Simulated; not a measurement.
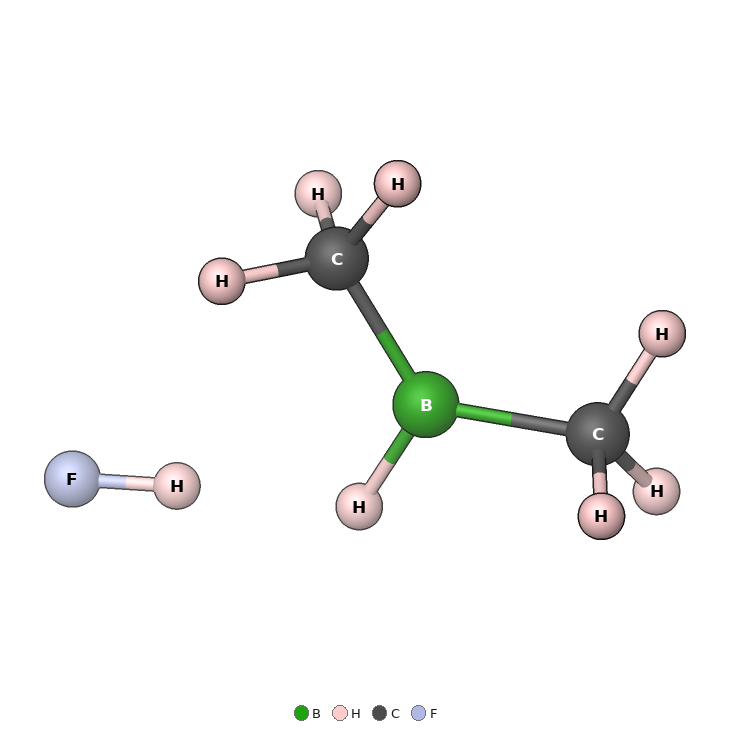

Atoms fade into the background with distance from the viewer. The geometry was computed by an optimisation with PBE0-D4/def2-TZVP.

Question: List the symmetry elements and name the point group.

Answer: It has no symmetry element but the identity, so the point group is C1. The group has 1 operation. The geometry is chiral, and symmetry allows a dipole moment.

Cost: the PBE0-D4/def2-TZVP run behind this (12 atoms in its input) took 2.1 min (wall time) on 4 threads (processor not recorded). The program was a development build.
